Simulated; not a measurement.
**C2H7Al: molecular dynamics (part 1 of 4)**

C2H7Al, computed with RKS PBE/cc-pVDZ.

It belongs to a series of runs on one base structure; here: dynamics from the highest image of the converged band. Figures and captions count atoms from 1; the log counts them from 0 in places.

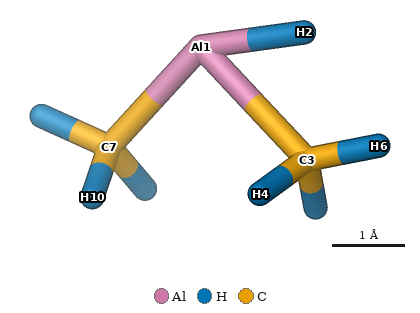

Fig. 1: The starting structure (stick view, seen at a tilt; atoms are numbered from 1 in the order of the input). Sticks mark near contacts. Bond lengths as drawn: Al–C 1.99 to 2.30 Å, Al–H 1.60 Å and C–H 1.11 Å.

### The input
```yaml
crystal:
  periodic: [false, false, false]
  atoms:
    - { symbol: Al, position_ang: [-0.377624, -0.274571, 0.963749] }
    - { symbol: H, position_ang: [1.033675, -0.085511, 1.697915] }
    - { symbol: C, position_ang: [1.68959, 0.197398, 0.076431] }
    - { symbol: H, position_ang: [1.796262, -0.68819, -0.589794] }
    - { symbol: H, position_ang: [1.472544, 1.113021, -0.516551] }
    - { symbol: H, position_ang: [2.6337, 0.339637, 0.63736] }
    - { symbol: C, position_ang: [-1.263716, -0.175686, -0.816593] }
    - { symbol: H, position_ang: [-2.334119, -0.455036, -0.7825] }
    - { symbol: H, position_ang: [-1.178328, 0.866189, -1.194644] }
    - { symbol: H, position_ang: [-0.735286, -0.837353, -1.535475] }
basis:
  gaussian: { orbitals: cc-pVDZ }
hamiltonian:
  xc: pbe
md:
  timestep: 0.5
  n_steps: 200
  ensemble: nve
  temperature: 100.0
  initial_velocities: maxwell_boltzmann
  seed: 11177
```

Launched with:
```bash
dft run input.yaml --threads 2 --pin off --max-ram 3072MiB --backend cpu --events-out ev --progress --plain --runs-dir out
```

### Output
```
Engine: dft, aarch64-unknown-linux-gnu
Functional definition: PBE
  parameter kappa = 0.804
  parameter beta = 0.06672455060314922
  exchange = pbe_x(kappa = kappa, mu = beta*pi^2/3)
  correlation = pbe_c(beta = beta)
1019 factors; their error is unknown
mean field evaluation 1: about -8756.7567 eV, gradient 8.0e1 eV
mean field evaluation 2: about -8671.8835 eV, gradient 1.4e2 eV
mean field evaluation 4: about -8768.2077 eV, gradient 4.2e1 eV
mean field evaluation 8: about -8775.1467 eV, gradient 2.3e-1 eV
mean field evaluation 16: about -8775.1092 eV, gradient 1.0e-3 eV
mean field -8775.10922376 eV, -322.4793159904 hartree, gradient 4.0e-5 eV, S^2 0.000000; 0 other end points of the search recorded, 0 dependent functions left out
the calculation of the forces begins
reference -8775.10925886 eV, -322.4793172805 hartree; 16, 16 occupied and 65, 65 virtual orbitals, 1019 factors
md step     0: t =     0.00 fs  T =   100.0 K  F+E_penalty+E_count = -8775.10922376 eV  E_kin = 0.103408 eV  conserved = -8775.00581576 eV  (28 SCF iters)
these checks for a lower state are left out or cut short: starts, cluster_reference, orbital_swaps, neighbouring_geometries, increment
1019 factors; their error is unknown
mean field -8775.10823440 eV, -322.4792796321 hartree, gradient 1.4e-5 eV, S^2 0.000000; 0 other end points of the search recorded, 0 dependent functions left out
the calculation of the forces begins
reference -8775.10826952 eV, -322.4792809227 hartree; 16, 16 occupied and 65, 65 virtual orbitals, 1019 factors
md step     1: t =     0.50 fs  T =    99.1 K  F+E_penalty+E_count = -8775.10823440 eV  E_kin = 0.102431 eV  conserved = -8775.00580368 eV  (31 SCF iters)
[... from here on the SCF iterations and repeated set-up lines of each step are left out, up to the last step ...]
md step     2: t =     1.00 fs  T =    96.3 K  F+E_penalty+E_count = -8775.10537750 eV  E_kin = 0.099605 eV  conserved = -8775.00577218 eV  (31 SCF iters)
md step     3: t =     1.50 fs  T =    92.3 K  F+E_penalty+E_count = -8775.10114514 eV  E_kin = 0.095416 eV  conserved = -8775.00572947 eV  (31 SCF iters)
md step     4: t =     2.00 fs  T =    87.5 K  F+E_penalty+E_count = -8775.09620539 eV  E_kin = 0.090519 eV  conserved = -8775.00568682 eV  (31 SCF iters)
md step     5: t =     2.50 fs  T =    82.8 K  F+E_penalty+E_count = -8775.09122724 eV  E_kin = 0.085572 eV  conserved = -8775.00565488 eV  (31 SCF iters)
md step     6: t =     3.00 fs  T =    78.4 K  F+E_penalty+E_count = -8775.08671540 eV  E_kin = 0.081075 eV  conserved = -8775.00563991 eV  (31 SCF iters)
md step     7: t =     3.50 fs  T =    74.7 K  F+E_penalty+E_count = -8775.08291151 eV  E_kin = 0.077269 eV  conserved = -8775.00564209 eV  (29 SCF iters)
md step     8: t =     4.00 fs  T =    71.7 K  F+E_penalty+E_count = -8775.07979114 eV  E_kin = 0.074135 eV  conserved = -8775.00565575 eV  (29 SCF iters)
md step     9: t =     4.50 fs  T =    69.1 K  F+E_penalty+E_count = -8775.07715059 eV  E_kin = 0.071479 eV  conserved = -8775.00567204 eV  (29 SCF iters)
md step    10: t =     5.00 fs  T =    66.8 K  F+E_penalty+E_count = -8775.07474360 eV  E_kin = 0.069061 eV  conserved = -8775.00568236 eV  (30 SCF iters)
md step    11: t =     5.50 fs  T =    64.5 K  F+E_penalty+E_count = -8775.07241510 eV  E_kin = 0.066734 eV  conserved = -8775.00568124 eV  (30 SCF iters)
md step    12: t =     6.00 fs  T =    62.4 K  F+E_penalty+E_count = -8775.07018712 eV  E_kin = 0.064519 eV  conserved = -8775.00566772 eV  (30 SCF iters)
md step    13: t =     6.50 fs  T =    60.6 K  F+E_penalty+E_count = -8775.06827463 eV  E_kin = 0.062630 eV  conserved = -8775.00564507 eV  (30 SCF iters)
md step    14: t =     7.00 fs  T =    59.4 K  F+E_penalty+E_count = -8775.06703510 eV  E_kin = 0.061416 eV  conserved = -8775.00561923 eV  (30 SCF iters)
md step    15: t =     7.50 fs  T =    59.3 K  F+E_penalty+E_count = -8775.06687538 eV  E_kin = 0.061279 eV  conserved = -8775.00559662 eV  (29 SCF iters)
md step    16: t =     8.00 fs  T =    60.5 K  F+E_penalty+E_count = -8775.06814976 eV  E_kin = 0.062568 eV  conserved = -8775.00558213 eV  (29 SCF iters)
md step    17: t =     8.50 fs  T =    63.3 K  F+E_penalty+E_count = -8775.07108367 eV  E_kin = 0.065506 eV  conserved = -8775.00557751 eV  (29 SCF iters)
md step    18: t =     9.00 fs  T =    67.9 K  F+E_penalty+E_count = -8775.07574903 eV  E_kin = 0.070169 eV  conserved = -8775.00558020 eV  (29 SCF iters)
md step    19: t =     9.50 fs  T =    74.0 K  F+E_penalty+E_count = -8775.08210504 eV  E_kin = 0.076521 eV  conserved = -8775.00558366 eV  (29 SCF iters)
md step    20: t =    10.00 fs  T =    81.7 K  F+E_penalty+E_count = -8775.09009984 eV  E_kin = 0.084521 eV  conserved = -8775.00557902 eV  (30 SCF iters)
md step    21: t =    10.50 fs  T =    91.1 K  F+E_penalty+E_count = -8775.09981009 eV  E_kin = 0.094253 eV  conserved = -8775.00555701 eV  (31 SCF iters)
md step    22: t =    11.00 fs  T =   102.6 K  F+E_penalty+E_count = -8775.11158486 eV  E_kin = 0.106074 eV  conserved = -8775.00551091 eV  (31 SCF iters)
md step    23: t =    11.50 fs  T =   116.7 K  F+E_penalty+E_count = -8775.12615222 eV  E_kin = 0.120714 eV  conserved = -8775.00543785 eV  (31 SCF iters)
md step    24: t =    12.00 fs  T =   134.7 K  F+E_penalty+E_count = -8775.14466044 eV  E_kin = 0.139320 eV  conserved = -8775.00534063 eV  (30 SCF iters)
md step    25: t =    12.50 fs  T =   158.0 K  F+E_penalty+E_count = -8775.16863941 eV  E_kin = 0.163414 eV  conserved = -8775.00522546 eV  (30 SCF iters)
md step    26: t =    13.00 fs  T =   188.4 K  F+E_penalty+E_count = -8775.19990396 eV  E_kin = 0.194803 eV  conserved = -8775.00510057 eV  (30 SCF iters)
md step    27: t =    13.50 fs  T =   227.7 K  F+E_penalty+E_count = -8775.24043393 eV  E_kin = 0.235460 eV  conserved = -8775.00497371 eV  (30 SCF iters)
md step    28: t =    14.00 fs  T =   277.9 K  F+E_penalty+E_count = -8775.29226820 eV  E_kin = 0.287416 eV  conserved = -8775.00485263 eV  (30 SCF iters)
md step    29: t =    14.50 fs  T =   341.0 K  F+E_penalty+E_count = -8775.35740601 eV  E_kin = 0.352654 eV  conserved = -8775.00475250 eV  (30 SCF iters)
md step    30: t =    15.00 fs  T =   418.6 K  F+E_penalty+E_count = -8775.43761751 eV  E_kin = 0.432905 eV  conserved = -8775.00471234 eV  (30 SCF iters)
md step    31: t =    15.50 fs  T =   511.7 K  F+E_penalty+E_count = -8775.53392759 eV  E_kin = 0.529104 eV  conserved = -8775.00482389 eV  (30 SCF iters)
md step    32: t =    16.00 fs  T =   619.0 K  F+E_penalty+E_count = -8775.64536432 eV  E_kin = 0.640090 eV  conserved = -8775.00527409 eV  (29 SCF iters)
md step    33: t =    16.50 fs  T =   735.0 K  F+E_penalty+E_count = -8775.76642130 eV  E_kin = 0.760045 eV  conserved = -8775.00637675 eV  (28 SCF iters)
md step    34: t =    17.00 fs  T =   845.6 K  F+E_penalty+E_count = -8775.88290769 eV  E_kin = 0.874386 eV  conserved = -8775.00852180 eV  (27 SCF iters)
md step    35: t =    17.50 fs  T =   923.9 K  F+E_penalty+E_count = -8775.96724734 eV  E_kin = 0.955386 eV  conserved = -8775.01186106 eV  (27 SCF iters)
md step    36: t =    18.00 fs  T =   931.0 K  F+E_penalty+E_count = -8775.97823019 eV  E_kin = 0.962718 eV  conserved = -8775.01551264 eV  (28 SCF iters)
md step    37: t =    18.50 fs  T =   831.8 K  F+E_penalty+E_count = -8775.87672429 eV  E_kin = 0.860140 eV  conserved = -8775.01658463 eV  (28 SCF iters)
md step    38: t =    19.00 fs  T =   635.7 K  F+E_penalty+E_count = -8775.66860154 eV  E_kin = 0.657385 eV  conserved = -8775.01121615 eV  (28 SCF iters)
md step    39: t =    19.50 fs  T =   437.5 K  F+E_penalty+E_count = -8775.45306026 eV  E_kin = 0.452359 eV  conserved = -8775.00070155 eV  (28 SCF iters)
md step    40: t =    20.00 fs  T =   382.5 K  F+E_penalty+E_count = -8775.39107565 eV  E_kin = 0.395530 eV  conserved = -8774.99554562 eV  (27 SCF iters)
md step    41: t =    20.50 fs  T =   536.3 K  F+E_penalty+E_count = -8775.55694894 eV  E_kin = 0.554534 eV  conserved = -8775.00241448 eV  (27 SCF iters)
md step    42: t =    21.00 fs  T =   810.5 K  F+E_penalty+E_count = -8775.85092232 eV  E_kin = 0.838097 eV  conserved = -8775.01282570 eV  (27 SCF iters)
md step    43: t =    21.50 fs  T =  1057.9 K  F+E_penalty+E_count = -8776.11125144 eV  E_kin = 1.093969 eV  conserved = -8775.01728225 eV  (28 SCF iters)
md step    44: t =    22.00 fs  T =  1195.1 K  F+E_penalty+E_count = -8776.25156744 eV  E_kin = 1.235807 eV  conserved = -8775.01576086 eV  (27 SCF iters)
md step    45: t =    22.50 fs  T =  1220.8 K  F+E_penalty+E_count = -8776.27462206 eV  E_kin = 1.262427 eV  conserved = -8775.01219523 eV  (28 SCF iters)
md step    46: t =    23.00 fs  T =  1172.0 K  F+E_penalty+E_count = -8776.22107727 eV  E_kin = 1.211964 eV  conserved = -8775.00911277 eV  (28 SCF iters)
md step    47: t =    23.50 fs  T =  1086.7 K  F+E_penalty+E_count = -8776.13088724 eV  E_kin = 1.123736 eV  conserved = -8775.00715126 eV  (29 SCF iters)
md step    48: t =    24.00 fs  T =   991.0 K  F+E_penalty+E_count = -8776.03088045 eV  E_kin = 1.024784 eV  conserved = -8775.00609660 eV  (29 SCF iters)
md step    49: t =    24.50 fs  T =   899.7 K  F+E_penalty+E_count = -8775.93597734 eV  E_kin = 0.930397 eV  conserved = -8775.00558042 eV  (30 SCF iters)
md step    50: t =    25.00 fs  T =   820.4 K  F+E_penalty+E_count = -8775.85370301 eV  E_kin = 0.848375 eV  conserved = -8775.00532772 eV  (30 SCF iters)
md step    51: t =    25.50 fs  T =   756.9 K  F+E_penalty+E_count = -8775.78788865 eV  E_kin = 0.782707 eV  conserved = -8775.00518196 eV  (30 SCF iters)
md step    52: t =    26.00 fs  T =   711.5 K  F+E_penalty+E_count = -8775.74086053 eV  E_kin = 0.735794 eV  conserved = -8775.00506644 eV  (30 SCF iters)
md step    53: t =    26.50 fs  T =   686.2 K  F+E_penalty+E_count = -8775.71453378 eV  E_kin = 0.709587 eV  conserved = -8775.00494641 eV  (30 SCF iters)
md step    54: t =    27.00 fs  T =   682.8 K  F+E_penalty+E_count = -8775.71091011 eV  E_kin = 0.706101 eV  conserved = -8775.00480894 eV  (30 SCF iters)
md step    55: t =    27.50 fs  T =   703.6 K  F+E_penalty+E_count = -8775.73225231 eV  E_kin = 0.727593 eV  conserved = -8775.00465968 eV  (30 SCF iters)
md step    56: t =    28.00 fs  T =   750.9 K  F+E_penalty+E_count = -8775.78098688 eV  E_kin = 0.776460 eV  conserved = -8775.00452722 eV  (30 SCF iters)
md step    57: t =    28.50 fs  T =   826.6 K  F+E_penalty+E_count = -8775.85927117 eV  E_kin = 0.854799 eV  conserved = -8775.00447200 eV  (30 SCF iters)
md step    58: t =    29.00 fs  T =   931.7 K  F+E_penalty+E_count = -8775.96809990 eV  E_kin = 0.963500 eV  conserved = -8775.00460002 eV  (29 SCF iters)
md step    59: t =    29.50 fs  T =  1064.4 K  F+E_penalty+E_count = -8776.10576385 eV  E_kin = 1.100680 eV  conserved = -8775.00508399 eV  (30 SCF iters)
md step    60: t =    30.00 fs  T =  1217.7 K  F+E_penalty+E_count = -8776.26539247 eV  E_kin = 1.259206 eV  conserved = -8775.00618609 eV  (30 SCF iters)
md step    61: t =    30.50 fs  T =  1376.2 K  F+E_penalty+E_count = -8776.43135950 eV  E_kin = 1.423114 eV  conserved = -8775.00824530 eV  (29 SCF iters)
md step    62: t =    31.00 fs  T =  1512.0 K  F+E_penalty+E_count = -8776.57499728 eV  E_kin = 1.563482 eV  conserved = -8775.01151505 eV  (29 SCF iters)
md step    63: t =    31.50 fs  T =  1582.9 K  F+E_penalty+E_count = -8776.65250114 eV  E_kin = 1.636887 eV  conserved = -8775.01561412 eV  (29 SCF iters)
md step    64: t =    32.00 fs  T =  1542.5 K  F+E_penalty+E_count = -8776.61347869 eV  E_kin = 1.595023 eV  conserved = -8775.01845565 eV  (28 SCF iters)
md step    65: t =    32.50 fs  T =  1371.9 K  F+E_penalty+E_count = -8776.43443252 eV  E_kin = 1.418618 eV  conserved = -8775.01581445 eV  (27 SCF iters)
md step    66: t =    33.00 fs  T =  1132.8 K  F+E_penalty+E_count = -8776.17689374 eV  E_kin = 1.171426 eV  conserved = -8775.00546763 eV  (27 SCF iters)
md step    67: t =    33.50 fs  T =   976.4 K  F+E_penalty+E_count = -8776.00501939 eV  E_kin = 1.009646 eV  conserved = -8774.99537383 eV  (27 SCF iters)
md step    68: t =    34.00 fs  T =  1031.6 K  F+E_penalty+E_count = -8776.06466702 eV  E_kin = 1.066793 eV  conserved = -8774.99787447 eV  (27 SCF iters)
md step    69: t =    34.50 fs  T =  1267.2 K  F+E_penalty+E_count = -8776.32018599 eV  E_kin = 1.310419 eV  conserved = -8775.00976718 eV  (28 SCF iters)
md step    70: t =    35.00 fs  T =  1526.1 K  F+E_penalty+E_count = -8776.59606832 eV  E_kin = 1.578142 eV  conserved = -8775.01792626 eV  (27 SCF iters)
md step    71: t =    35.50 fs  T =  1680.1 K  F+E_penalty+E_count = -8776.75569283 eV  E_kin = 1.737404 eV  conserved = -8775.01828922 eV  (27 SCF iters)
md step    72: t =    36.00 fs  T =  1699.6 K  F+E_penalty+E_count = -8776.77221389 eV  E_kin = 1.757519 eV  conserved = -8775.01469471 eV  (27 SCF iters)
md step    73: t =    36.50 fs  T =  1618.3 K  F+E_penalty+E_count = -8776.68424764 eV  E_kin = 1.673418 eV  conserved = -8775.01082952 eV  (27 SCF iters)
md step    74: t =    37.00 fs  T =  1483.6 K  F+E_penalty+E_count = -8776.54225940 eV  E_kin = 1.534210 eV  conserved = -8775.00804966 eV  (29 SCF iters)
md step    75: t =    37.50 fs  T =  1333.4 K  F+E_penalty+E_count = -8776.38518513 eV  E_kin = 1.378832 eV  conserved = -8775.00635264 eV  (28 SCF iters)
md step    76: t =    38.00 fs  T =  1191.9 K  F+E_penalty+E_count = -8776.23786750 eV  E_kin = 1.232508 eV  conserved = -8775.00535918 eV  (29 SCF iters)
md step    77: t =    38.50 fs  T =  1074.0 K  F+E_penalty+E_count = -8776.11537796 eV  E_kin = 1.110640 eV  conserved = -8775.00473807 eV  (28 SCF iters)
md step    78: t =    39.00 fs  T =   989.4 K  F+E_penalty+E_count = -8776.02741828 eV  E_kin = 1.023117 eV  conserved = -8775.00430084 eV  (28 SCF iters)
md step    79: t =    39.50 fs  T =   944.8 K  F+E_penalty+E_count = -8775.98092988 eV  E_kin = 0.976949 eV  conserved = -8775.00398077 eV  (28 SCF iters)
md step    80: t =    40.00 fs  T =   945.0 K  F+E_penalty+E_count = -8775.98100302 eV  E_kin = 0.977214 eV  conserved = -8775.00378903 eV  (28 SCF iters)
md step    81: t =    40.50 fs  T =   993.0 K  F+E_penalty+E_count = -8776.03064558 eV  E_kin = 1.026859 eV  conserved = -8775.00378672 eV  (28 SCF iters)
md step    82: t =    41.00 fs  T =  1088.6 K  F+E_penalty+E_count = -8776.12981971 eV  E_kin = 1.125740 eV  conserved = -8775.00407996 eV  (29 SCF iters)
md step    83: t =    41.50 fs  T =  1227.2 K  F+E_penalty+E_count = -8776.27384634 eV  E_kin = 1.269010 eV  conserved = -8775.00483609 eV  (28 SCF iters)
md step    84: t =    42.00 fs  T =  1397.1 K  F+E_penalty+E_count = -8776.45100103 eV  E_kin = 1.444692 eV  conserved = -8775.00630877 eV  (29 SCF iters)
md step    85: t =    42.50 fs  T =  1576.5 K  F+E_penalty+E_count = -8776.63906371 eV  E_kin = 1.630230 eV  conserved = -8775.00883405 eV  (29 SCF iters)
md step    86: t =    43.00 fs  T =  1729.6 K  F+E_penalty+E_count = -8776.80120911 eV  E_kin = 1.788544 eV  conserved = -8775.01266542 eV  (28 SCF iters)
md step    87: t =    43.50 fs  T =  1805.4 K  F+E_penalty+E_count = -8776.88426683 eV  E_kin = 1.866894 eV  conserved = -8775.01737241 eV  (27 SCF iters)
md step    88: t =    44.00 fs  T =  1748.7 K  F+E_penalty+E_count = -8776.82882136 eV  E_kin = 1.808247 eV  conserved = -8775.02057444 eV  (27 SCF iters)
md step    89: t =    44.50 fs  T =  1538.0 K  F+E_penalty+E_count = -8776.60788430 eV  E_kin = 1.590450 eV  conserved = -8775.01743396 eV  (28 SCF iters)
md step    90: t =    45.00 fs  T =  1246.0 K  F+E_penalty+E_count = -8776.29395938 eV  E_kin = 1.288489 eV  conserved = -8775.00547080 eV  (27 SCF iters)
md step    91: t =    45.50 fs  T =  1048.0 K  F+E_penalty+E_count = -8776.07780450 eV  E_kin = 1.083690 eV  conserved = -8774.99411426 eV  (28 SCF iters)
md step    92: t =    46.00 fs  T =  1090.3 K  F+E_penalty+E_count = -8776.12478955 eV  E_kin = 1.127500 eV  conserved = -8774.99728960 eV  (27 SCF iters)
md step    93: t =    46.50 fs  T =  1334.2 K  F+E_penalty+E_count = -8776.39005199 eV  E_kin = 1.379687 eV  conserved = -8775.01036459 eV  (28 SCF iters)
md step    94: t =    47.00 fs  T =  1604.8 K  F+E_penalty+E_count = -8776.67817413 eV  E_kin = 1.659534 eV  conserved = -8775.01863978 eV  (28 SCF iters)
md step    95: t =    47.50 fs  T =  1766.8 K  F+E_penalty+E_count = -8776.84559490 eV  E_kin = 1.827036 eV  conserved = -8775.01855889 eV  (28 SCF iters)
md step    96: t =    48.00 fs  T =  1792.5 K  F+E_penalty+E_count = -8776.86827341 eV  E_kin = 1.853559 eV  conserved = -8775.01471452 eV  (28 SCF iters)
md step    97: t =    48.50 fs  T =  1717.6 K  F+E_penalty+E_count = -8776.78702791 eV  E_kin = 1.776133 eV  conserved = -8775.01089526 eV  (28 SCF iters)
md step    98: t =    49.00 fs  T =  1588.9 K  F+E_penalty+E_count = -8776.65126673 eV  E_kin = 1.643006 eV  conserved = -8775.00826106 eV  (27 SCF iters)
md step    99: t =    49.50 fs  T =  1441.9 K  F+E_penalty+E_count = -8776.49772335 eV  E_kin = 1.491078 eV  conserved = -8775.00664531 eV  (29 SCF iters)
md step   100: t =    50.00 fs  T =  1300.1 K  F+E_penalty+E_count = -8776.35006413 eV  E_kin = 1.344443 eV  conserved = -8775.00562089 eV  (28 SCF iters)
md step   101: t =    50.50 fs  T =  1178.8 K  F+E_penalty+E_count = -8776.22389148 eV  E_kin = 1.219002 eV  conserved = -8775.00488974 eV  (28 SCF iters)
md step   102: t =    51.00 fs  T =  1089.2 K  F+E_penalty+E_count = -8776.13065736 eV  E_kin = 1.126334 eV  conserved = -8775.00432315 eV  (28 SCF iters)
md step   103: t =    51.50 fs  T =  1040.0 K  F+E_penalty+E_count = -8776.07936483 eV  E_kin = 1.075460 eV  conserved = -8775.00390458 eV  (29 SCF iters)
md step   104: t =    52.00 fs  T =  1037.6 K  F+E_penalty+E_count = -8776.07668431 eV  E_kin = 1.073008 eV  conserved = -8775.00367635 eV  (29 SCF iters)
md step   105: t =    52.50 fs  T =  1085.5 K  F+E_penalty+E_count = -8776.12621720 eV  E_kin = 1.122501 eV  conserved = -8775.00371571 eV  (29 SCF iters)
md step   106: t =    53.00 fs  T =  1182.8 K  F+E_penalty+E_count = -8776.22726959 eV  E_kin = 1.223132 eV  conserved = -8775.00413804 eV  (29 SCF iters)
md step   107: t =    53.50 fs  T =  1322.9 K  F+E_penalty+E_count = -8776.37313033 eV  E_kin = 1.368013 eV  conserved = -8775.00511698 eV  (29 SCF iters)
md step   108: t =    54.00 fs  T =  1490.9 K  F+E_penalty+E_count = -8776.54863367 eV  E_kin = 1.541732 eV  conserved = -8775.00690174 eV  (28 SCF iters)
md step   109: t =    54.50 fs  T =  1660.5 K  F+E_penalty+E_count = -8776.72691029 eV  E_kin = 1.717131 eV  conserved = -8775.00977928 eV  (29 SCF iters)
```

The PBE/cc-pVDZ dynamics run behind this (10 atoms in its input) took 3.2 min of wall time on 2 threads of Arm Neoverse V2, with a peak memory of 0.11 GiB. The host was shared, so the time is rough. The program was a development build.
